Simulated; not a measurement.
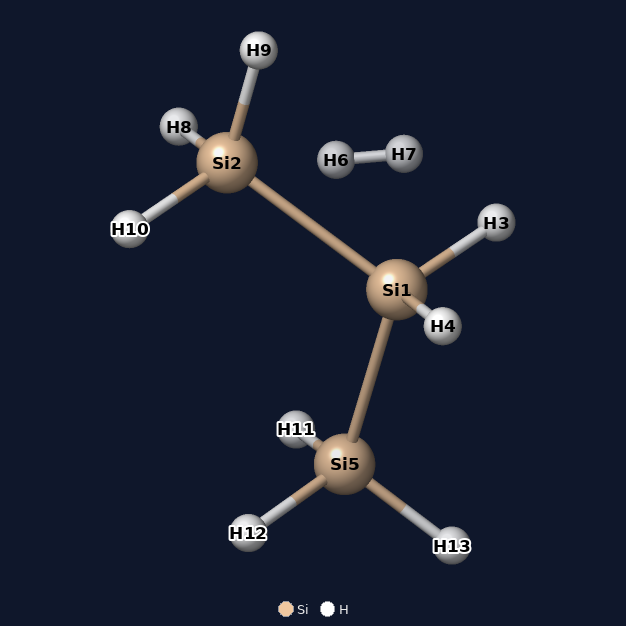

Numbered structure. The computed structure is the end point of a PBE0-D4/def2-TZVP optimisation. No frequency run is at hand to confirm it as a minimum.

List the bonds and their lengths.

```tsv
bond	length (Å)
Si1–Si2	2.338
Si1–H3	1.490
Si1–H4	1.490
Si1–Si5	2.338
Si2–H8	1.487
Si2–H9	1.488
Si2–H10	1.488
Si5–H11	1.488
Si5–H12	1.488
Si5–H13	1.488
H6–H7	0.746
```

The PBE0-D4/def2-TZVP run behind this (13 atoms in its input) took 54 s of wall time on 4 threads of Arm Neoverse V1. The host was shared, so the time is rough. The program was a development build.
